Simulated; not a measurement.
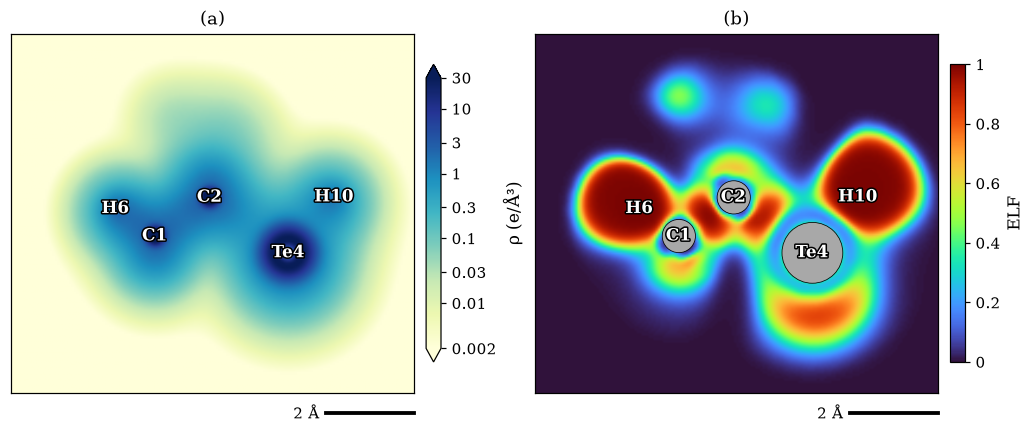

Figure 1: C$_{2}$H$_{6}$STe. (a) electron density; (b) ELF on the plane of atoms C1, C2 and Te4. Grey discs cover the atomic cores in the ELF map.

Core potentials replace the inner electrons of Te.

Level of theory: RHF/def2-SVP.

Input

```
crystal:
  periodic: [false, false, false]
  atoms:
    - { symbol: C, position_ang: [-0.4135, 1.0985, 0.0146] }
    - { symbol: C, position_ang: [-0.0829, -0.3337, -0.0131] }
    - { symbol: S, position_ang: [1.5197, -0.5538, -0.8002] }
    - { symbol: Te, position_ang: [0.0613, -1.08, 1.9908] }
    - { symbol: H, position_ang: [0.292, 1.7241, 0.5531] }
    - { symbol: H, position_ang: [-0.52, 1.5497, -1.0365] }
    - { symbol: H, position_ang: [-1.4287, 1.2714, 0.4862] }
    - { symbol: H, position_ang: [-0.7986, -0.8905, -0.5902] }
    - { symbol: H, position_ang: [1.0919, -0.1621, -2.0191] }
    - { symbol: H, position_ang: [0.362, -2.6749, 1.4173] }
basis:
  gaussian: { orbitals: def2-SVP }
hamiltonian:
  xc: hf
relax:
  f_tol: 0.02
  max_steps: 40
output:
  orbitals: {}
```

Command:

```sh
dft run input.yaml --threads 2 --pin off --max-ram 3072MiB --backend cpu --events-out ev --progress --plain --runs-dir out
```

The fields are those of the run's last geometry, not of the input's.

### Interpret the plot.

- Atoms in the plane: C, Te and H.
- C–C (1.52 Å): ρ at the midpoint is about 1.7 e/Å³; the ELF peaks at about 1 between the atoms, as expected for a covalent bond.
- C–Te (2.18 Å): the density is about 0.72 e/Å³ at the midpoint; the ELF peaks at about 0.90 between the atoms: a shared electron pair.
- C–H (1.09 Å): ρ is about 1.9 e/Å³ halfway; the ELF climbs to about 1 towards the hydrogen, as it does in any bond to H (an ordinary covalent bond to hydrogen).
- Te–H (1.65 Å): ρ at the midpoint is about 1.2 e/Å³; the ELF climbs to about 1 towards the hydrogen.
- The ELF also peaks beside Te4, away from the bonds: lone-pair regions.

Cost: the run behind this (10 atoms in its input) took 24 s (wall time) on 2 threads of Arm Neoverse N1, with a peak memory of 0.23 GiB. The host was shared, so the time is rough. The program was a development build.
